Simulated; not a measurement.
# Run report: MgSiH4Cl2, geometry relaxation

- system: MgSiH4Cl2
- method: RKS revPBE-D4/def2-SVP

The input holds or restrains some coordinates. It belongs to a series of runs on one base structure; here: pulled along the bonds that form and break, towards end A. Figures and captions count atoms from 1; the log counts them from 0 in places.

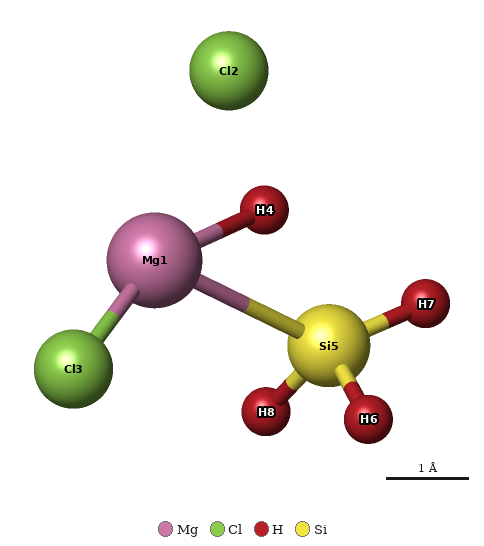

*The input geometry (ball-and-stick view, seen at a tilt; atoms are numbered from 1 in the order of the input). Sticks mark near contacts.*

Bond lengths as drawn: Cl–Mg 2.14 Å, H–Mg 2.03 Å, H–Si 1.47 to 1.48 Å and Mg–Si 2.95 Å.

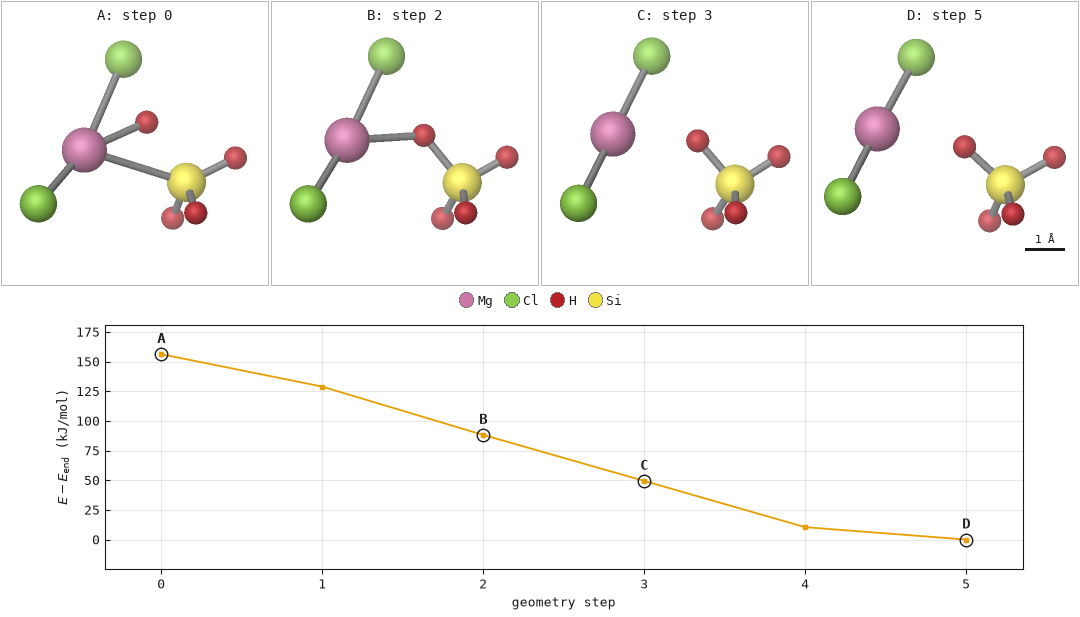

*Frames of the restrained relaxation (ball-and-stick view, seen at a tilt) above the curves, on which the letters mark them (the first geometry is step 0 here and step 1 in the log).*

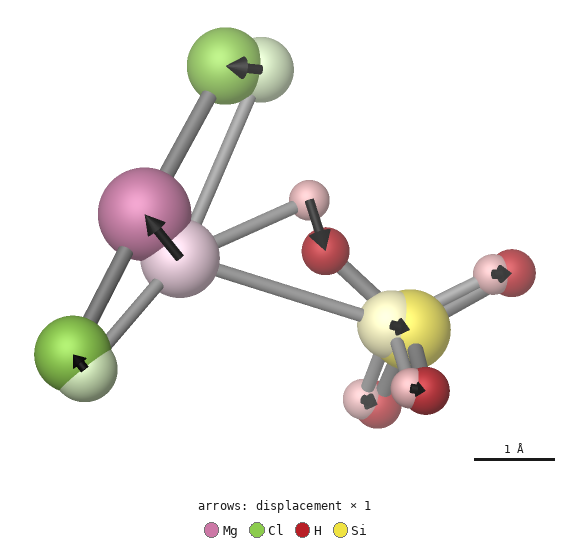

*Start (faint) and end (solid) with the displacements as black arrows, at true length (ball-and-stick view, seen at a tilt). The two geometries are laid on each other by the best rigid fit.*

The energy falls by 156.2 kJ/mol in 5 geometry steps. The largest force component goes from 2.5 to 1.5 eV/Å. Mg1 moves most after the best rigid fit: 0.71 Å. By element the largest moves are Mg 0.71 Å, H 0.68 Å, Cl 0.49 Å, Si 0.26 Å. Distances before and after: Mg1–Si5 2.947 → 3.811 Å, Mg1–H4 2.031 → 2.507 Å, Mg1–Cl2 2.839 → 2.379 Å, H4–Si5 1.872 → 1.462 Å. New bonds form: H4–Si5 (1.87 → 1.46 Å). Among the angles that change: Cl2–Mg1–Cl3 163.6° → 178.6°, H6–Si5–H7 106.8° → 109.9°, H6–Si5–H8 107.9° → 110.0°. (Atoms are counted from 1 in the order of the input.)

The input that produced these results follows, with the program's output.

The input
```yaml
crystal:
  periodic: [false, false, false]
  atoms:
    - { symbol: Mg, position_ang: [-1.0423, -0.3982, -1.4225] }
    - { symbol: Cl, position_ang: [1.5931, -1.3199, -1.9374] }
    - { symbol: Cl, position_ang: [-3.0966, 0.1486, -1.6203] }
    - { symbol: H, position_ang: [0.8083, -0.5019, -0.5922] }
    - { symbol: Si, position_ang: [0.4154, 0.357, 1.0245] }
    - { symbol: H, position_ang: [-0.2938, 1.6512, 1.0976] }
    - { symbol: H, position_ang: [1.8015, 0.6097, 1.4268] }
    - { symbol: H, position_ang: [-0.1856, -0.5464, 2.0234] }
basis:
  gaussian: { orbitals: def2-SVP }
hamiltonian:
  xc: revpbe
  dispersion: d4
relax:
  f_tol: 0.15
  max_steps: 25
  restrain:
    - { distance: [0, 4], at: 3.82, k: 30.0 }
    - { distance: [3, 1], at: 2.63, k: 30.0 }
    - { distance: [0, 1], at: 2.43, k: 30.0 }
    - { distance: [3, 4], at: 1.42, k: 30.0 }
```

Launched with:
```bash
dft run input.yaml --threads 2 --pin off --max-ram 3072MiB --backend cpu --events-out ev --progress --plain --runs-dir out
```

The program's output
```
The last accepted step is kept in [file] (removed where the run ends without a failure and the disk answers)
Engine: dft, x86_64-unknown-linux-gnu
Functional definition: revPBE
  parameter kappa = 1.245
  parameter beta = 0.06672455060314922
  exchange = pbe_x(kappa = kappa, mu = beta*pi^2/3)
  correlation = pbe_c(beta = beta)
997 factors; their error is unknown
mean field evaluation 1: about -38412.2849 eV, gradient 2.5e1 eV
mean field evaluation 2: about -38407.8981 eV, gradient 4.5e1 eV
mean field evaluation 4: about -38414.5315 eV, gradient 3.7e0 eV
mean field evaluation 8: about -38414.5810 eV, gradient 5.4e-2 eV
mean field evaluation 16: about -38414.5062 eV, gradient 1.5e-5 eV
mean field -38414.50624986 eV, -1411.7070663949 hartree, gradient 1.5e-5 eV, S^2 0.000000; 0 other end points of the search recorded, 0 dependent functions left out
the calculation of the forces begins
reference -38414.50630677 eV, -1411.7070684863 hartree; 32, 32 occupied and 60, 60 virtual orbitals, 997 factors
relax step   1: F+E_penalty+E_count = -38414.93957815 eV  Δ(F+E_penalty+E_count) = +0.000e0 eV  max|allowed force component| = 2.539e0 eV/Å  E_restraint = 28.39467767 eV  max|allowed force component, restraints' pulls added| = 3.253e1 eV/Å  Δτ_max = 0.0000 Å  (26 SCF iters, accepted)
  distance Mg 0 - Si 4 = 2.9467 Å
  distance H 3 - Cl 1 = 1.7591 Å
  distance Mg 0 - Cl 1 = 2.8390 Å
  distance H 3 - Si 4 = 1.8724 Å
these checks for a lower state are left out or cut short: starts, cluster_reference, orbital_swaps, neighbouring_geometries, increment
997 factors; their error is unknown
mean field -38414.79965346 eV, -1411.7178487784 hartree, gradient 1.3e-5 eV, S^2 0.000000; 0 other end points of the search recorded, 0 dependent functions left out
the calculation of the forces begins
reference -38414.79971054 eV, -1411.7178508761 hartree; 32, 32 occupied and 60, 60 virtual orbitals, 997 factors
relax step   2: F+E_penalty+E_count = -38415.22306388 eV  Δ(F+E_penalty+E_count) = -2.835e-1 eV  max|allowed force component| = 2.667e0 eV/Å  E_restraint = 15.39545182 eV  max|allowed force component, restraints' pulls added| = 2.357e1 eV/Å  Δτ_max = 0.1949 Å  (31 SCF iters, accepted)
  distance Mg 0 - Si 4 = 3.1553 Å
  distance H 3 - Cl 1 = 2.0203 Å
  distance Mg 0 - Cl 1 = 2.7788 Å
  distance H 3 - Si 4 = 1.7219 Å
these checks for a lower state are left out or cut short: starts, cluster_reference, orbital_swaps, neighbouring_geometries, increment
997 factors; their error is unknown
mean field evaluation 32: about -38415.2297 eV, gradient 8.6e-6 eV
mean field -38415.22969221 eV, -1411.7336524109 hartree, gradient 8.6e-6 eV, S^2 0.000000; 0 other end points of the search recorded, 0 dependent functions left out
the calculation of the forces begins
reference -38415.22974906 eV, -1411.7336544998 hartree; 32, 32 occupied and 60, 60 virtual orbitals, 997 factors
relax step   3: F+E_penalty+E_count = -38415.64481820 eV  Δ(F+E_penalty+E_count) = -4.218e-1 eV  max|allowed force component| = 2.797e0 eV/Å  E_restraint = 6.30577774 eV  max|allowed force component, restraints' pulls added| = 1.357e1 eV/Å  Δτ_max = 0.1949 Å  (32 SCF iters, accepted)
  distance Mg 0 - Si 4 = 3.3594 Å
  distance H 3 - Cl 1 = 2.2806 Å
  distance Mg 0 - Cl 1 = 2.6732 Å
  distance H 3 - Si 4 = 1.5843 Å
these checks for a lower state are left out or cut short: starts, cluster_reference, orbital_swaps, neighbouring_geometries, increment
997 factors; their error is unknown
mean field -38415.63698339 eV, -1411.7486200857 hartree, gradient 7.5e-6 eV, S^2 0.000000; 0 other end points of the search recorded, 0 dependent functions left out
the calculation of the forces begins
reference -38415.63704058 eV, -1411.7486221873 hartree; 32, 32 occupied and 60, 60 virtual orbitals, 997 factors
relax step   4: F+E_penalty+E_count = -38416.04681887 eV  Δ(F+E_penalty+E_count) = -4.020e-1 eV  max|allowed force component| = 2.553e0 eV/Å  E_restraint = 1.14524780 eV  max|allowed force component, restraints' pulls added| = 6.117e0 eV/Å  Δτ_max = 0.1950 Å  (27 SCF iters, accepted)
  distance Mg 0 - Si 4 = 3.5976 Å
  distance H 3 - Cl 1 = 2.5088 Å
  distance Mg 0 - Cl 1 = 2.5163 Å
  distance H 3 - Si 4 = 1.4887 Å
these checks for a lower state are left out or cut short: starts, cluster_reference, orbital_swaps, neighbouring_geometries, increment
997 factors; their error is unknown
mean field -38416.05310919 eV, -1411.7639124269 hartree, gradient 9.7e-6 eV, S^2 0.000000; 0 other end points of the search recorded, 0 dependent functions left out
the calculation of the forces begins
reference -38416.05316832 eV, -1411.7639145996 hartree; 32, 32 occupied and 60, 60 virtual orbitals, 997 factors
relax step   5: F+E_penalty+E_count = -38416.45058657 eV  Δ(F+E_penalty+E_count) = -4.038e-1 eV  max|allowed force component| = 1.344e0 eV/Å  E_restraint = 0.07618694 eV  max|allowed force component, restraints' pulls added| = 1.262e0 eV/Å  Δτ_max = 0.1900 Å  (27 SCF iters, accepted)
  distance Mg 0 - Si 4 = 3.8014 Å
  distance H 3 - Cl 1 = 2.6585 Å
  distance Mg 0 - Cl 1 = 2.3759 Å
  distance H 3 - Si 4 = 1.4515 Å
these checks for a lower state are left out or cut short: starts, cluster_reference, orbital_swaps, neighbouring_geometries, increment
997 factors; their error is unknown
mean field -38416.16278670 eV, -1411.7679430008 hartree, gradient 7.2e-6 eV, S^2 0.000000; 0 other end points of the search recorded, 0 dependent functions left out
the calculation of the forces begins
reference -38416.16284638 eV, -1411.7679451942 hartree; 32, 32 occupied and 60, 60 virtual orbitals, 997 factors
relax step   6: F+E_penalty+E_count = -38416.55888244 eV  Δ(F+E_penalty+E_count) = -1.083e-1 eV  max|allowed force component| = 1.524e0 eV/Å  E_restraint = 0.06908701 eV  max|allowed force component, restraints' pulls added| = 9.013e-2 eV/Å  Δτ_max = 0.2000 Å  (26 SCF iters, accepted)
  distance Mg 0 - Si 4 = 3.8109 Å
  distance H 3 - Cl 1 = 2.6436 Å
  distance Mg 0 - Cl 1 = 2.3789 Å
  distance H 3 - Si 4 = 1.4616 Å
997 factors; their error is unknown
mean field evaluation 64: about -38416.2366 eV, gradient 1.8e-2 eV
mean field -38416.16278670 eV, -1411.7679430008 hartree, gradient 7.8e-6 eV, S^2 0.000000; 1 other end points of the search recorded, 0 dependent functions left out
the calculation of the forces begins
reference -38416.16284638 eV, -1411.7679451942 hartree; 32, 32 occupied and 60, 60 virtual orbitals, 997 factors
Total energy: -38416.55894212 eV, -1411.7825014441 hartree
Atom 0 at    -0.981316    -0.673667    -2.076675 Å, force     1.524014    -0.418228     0.011984 eV/Å
Atom 1 at     1.272224    -1.402093    -2.300502 Å, force    -1.296923     0.288498    -0.159133 eV/Å
Atom 2 at    -3.061456     0.017095    -1.817716 Å, force    -0.071567     0.009463    -0.018877 eV/Å
Atom 3 at     0.474577    -0.180755    -0.095838 Å, force    -0.123229    -0.288377    -0.717432 eV/Å
Atom 4 at     0.554409     0.411702     1.237861 Å, force     0.047670     0.426202     0.943368 eV/Å
Atom 5 at    -0.179804     1.724093     1.235010 Å, force    -0.002419    -0.013598     0.022319 eV/Å
Atom 6 at     2.000943     0.634524     1.593496 Å, force    -0.077502    -0.034409    -0.065192 eV/Å
Atom 7 at    -0.079577    -0.530799     2.224265 Å, force    -0.000045     0.030448    -0.017038 eV/Å
Dipole moment:    -0.034338     0.058148     0.096033 e Å
```

Trajectory as extended XYZ (Å, eV, eV/Å), 6 frames, from step=1 to step=6
```
8
Properties=species:S:1:pos:R:3:forces:R:3 step=1 energy=-38414.93958
Mg   -1.0423   -0.3982   -1.4225    2.5391  -0.5927   0.1446
Cl    1.5931   -1.3199   -1.9374   -1.3049   0.2809  -0.0689
Cl   -3.0966    0.1486   -1.6203   -1.0836   0.2202  -0.1967
H     0.8083   -0.5019   -0.5922   -0.1049   0.4791   0.8377
Si    0.4154    0.3570    1.0245   -0.1263  -0.5276  -0.9911
H    -0.2938    1.6512    1.0976   -0.3452   0.4888  -0.0975
H     1.8015    0.6097    1.4268    0.7192   0.0574   0.0425
H    -0.1856   -0.5464    2.0234   -0.2934  -0.4060   0.3294
8
Properties=species:S:1:pos:R:3:forces:R:3 step=2 energy=-38415.22306
Mg   -1.0274   -0.4654   -1.5597    2.6670  -0.7437  -0.1585
Cl    1.5661   -1.3507   -2.0199   -1.6963   0.3227  -0.2092
Cl   -3.1015    0.1487   -1.6229   -0.6157   0.1473  -0.0388
H     0.7377   -0.4107   -0.4351   -0.4977   0.7652   1.2419
Si    0.4859    0.3642    1.0819   -1.6983  -0.4998  -1.5260
H    -0.2933    1.6513    1.0972   -0.0236   0.0363  -0.1883
H     1.8193    0.6123    1.4315    2.0288   0.3534   0.5828
H    -0.1867   -0.5496    2.0268   -0.1642  -0.3815   0.2962
8
Properties=species:S:1:pos:R:3:forces:R:3 step=3 energy=-38415.64482
Mg   -0.9948   -0.5403   -1.7049    2.2194  -0.6343  -0.2347
Cl    1.5099   -1.3797   -2.1145   -1.9325   0.4010  -0.1818
Cl   -3.1000    0.1485   -1.6219    0.0574  -0.0428  -0.0015
H     0.6888   -0.3208   -0.2691   -0.5183   0.5067   0.6900
Si    0.5305    0.3782    1.1438   -2.7099  -0.2839  -1.4715
H    -0.2926    1.6505    1.0946    0.1717  -0.1266  -0.1148
H     1.8465    0.6179    1.4411    2.7971   0.5430   0.9098
H    -0.1883   -0.5542    2.0308   -0.0850  -0.3632   0.4044
8
Properties=species:S:1:pos:R:3:forces:R:3 step=4 energy=-38416.04682
Mg   -0.9581   -0.6265   -1.8759    1.4492  -0.3219  -0.0287
Cl    1.4134   -1.3989   -2.2099   -1.8113   0.3903  -0.1451
Cl   -3.0832    0.1422   -1.6231    0.6195  -0.2549  -0.0936
H     0.6599   -0.2415   -0.1155   -0.3612  -0.0762  -0.4645
Si    0.5537    0.4048    1.2214   -2.5527   0.0725  -0.8737
H    -0.2905    1.6529    1.0944    0.2143  -0.0344   0.0771
H     1.8952    0.6297    1.4635    2.4736   0.5246   0.9522
H    -0.1904   -0.5627    2.0451   -0.0314  -0.3000   0.5762
8
Properties=species:S:1:pos:R:3:forces:R:3 step=5 energy=-38416.45059
Mg   -0.9697   -0.6905   -2.0414    1.1908  -0.2403   0.0770
Cl    1.2716   -1.4221   -2.3344   -1.3037   0.2759  -0.1271
Cl   -3.0321    0.1024   -1.6666    0.2886  -0.1442  -0.0866
H     0.6679   -0.2036   -0.0500   -0.1965  -0.4065  -1.0436
Si    0.5604    0.4188    1.2568   -1.3439   0.3227   0.0578
H    -0.2652    1.6719    1.1271    0.1089   0.0145   0.0810
H     1.9284    0.6731    1.5884    1.2617   0.3231   0.6674
H    -0.1613   -0.5498    2.1201   -0.0059  -0.1452   0.3741
8
Properties=species:S:1:pos:R:3:forces:R:3 step=6 energy=-38416.55888
Mg   -0.9813   -0.6737   -2.0767    1.5240  -0.4182   0.0120
Cl    1.2722   -1.4021   -2.3005   -1.2969   0.2885  -0.1591
Cl   -3.0615    0.0171   -1.8177   -0.0716   0.0095  -0.0189
H     0.4746   -0.1808   -0.0958   -0.1232  -0.2884  -0.7174
Si    0.5544    0.4117    1.2379    0.0477   0.4262   0.9434
H    -0.1798    1.7241    1.2350   -0.0024  -0.0136   0.0223
H     2.0009    0.6345    1.5935   -0.0775  -0.0344  -0.0652
H    -0.0796   -0.5308    2.2243    0.0000   0.0304  -0.0170
```

Results in brief

```json
{"quantity": "outcome", "value": "converged under the restraints of the input"}
{"quantity": "total energy", "value": "−38416.5589 eV"}
{"quantity": "mean-field energy", "value": "−38416.1628 eV"}
{"quantity": "largest force (length of the vector) at the end, held atoms and coordinates included", "value": "1.580 eV/Å"}
{"quantity": "hardware", "value": "2 threads of Intel Xeon (Granite Rapids), 16 GiB of memory available, shared host"}
{"quantity": "wall time", "value": "5.8 s (CPU time 11 s)"}
{"quantity": "peak memory", "value": "0.15 GiB"}
```
